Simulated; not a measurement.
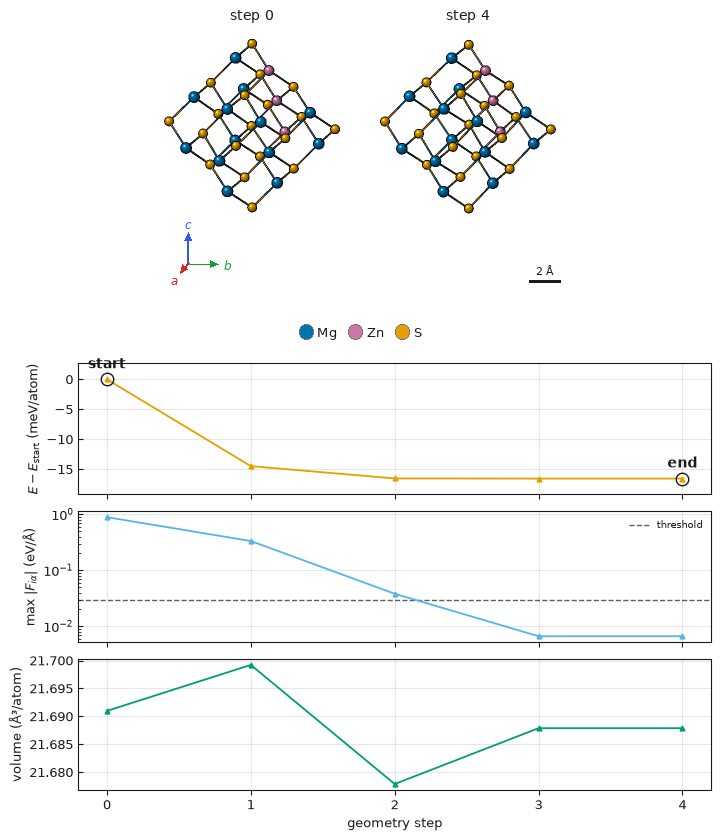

First and last geometry of a relaxation of a crystal of Mg24Zn8S32 (a generated structure), with the history of the run. Style: ball-and-stick. Shown: the atoms within 5.8 Å of the atom that moves most (axes of the cell of the calculation (origin shifted)), slightly off an axis.

Method: DFT, PBEsol, PAW, plane waves. (plane-wave cutoff 420 eV; k-point mesh 1 × 1 × 1; mesh shifted by (0.25, 0.25, 0.25); no spin polarisation; cell relaxed at fixed shape; force threshold 0.03 eV/Å; at most 80 steps)

Q: What do the curves and the structures tell?

A: It converged. After 4 geometry steps the energy has fallen by 16.5 meV per atom. Largest force component: 0.89 eV/Å at the start, 0.0066 eV/Å at the end. The pressure goes from 0.13 to 0.00 GPa. The largest move is that of an S atom, 0.15 Å roughly along [−1 1 1]. By element the largest moves are S 0.15 Å, Mg 0.11 Å, Zn 0.06 Å. The cell stays as it was. Some distances before and after: S–Zn 2.474 → 2.338 Å, S–Zn 2.441 → 2.346 Å, Mg–S 2.374 → 2.450 Å, S–Zn 2.438 → 2.365 Å. Bond angles that change, for instance: Mg–S–Mg 110.7° → 106.3°, Mg–S–Mg 111.3° → 107.4°, Mg–S–Zn 108.0° → 111.8°. The space group stays P1 (No. 1). The run took 33 s on 1 × NVIDIA H100 80GB HBM3 with 4 threads of AMD EPYC 7R13 Processor, peak memory 1.4 GiB.

| step | E − E(0), meV/atom | largest force component, eV/Å | pressure, GPa | volume, Å³/atom |
| --- | --- | --- | --- | --- |
| 0 | 0.00 | 0.8892 | 0.13 | 21.691 |
| 1 | -14.48 | 0.3332 | -0.04 | 21.699 |
| 2 | -16.53 | 0.0381 | 0.03 | 21.678 |
| 3 | -16.55 | 0.0066 | 0.00 | 21.688 |
| 4 | -16.55 | 0.0066 | 0.00 | 21.688 |
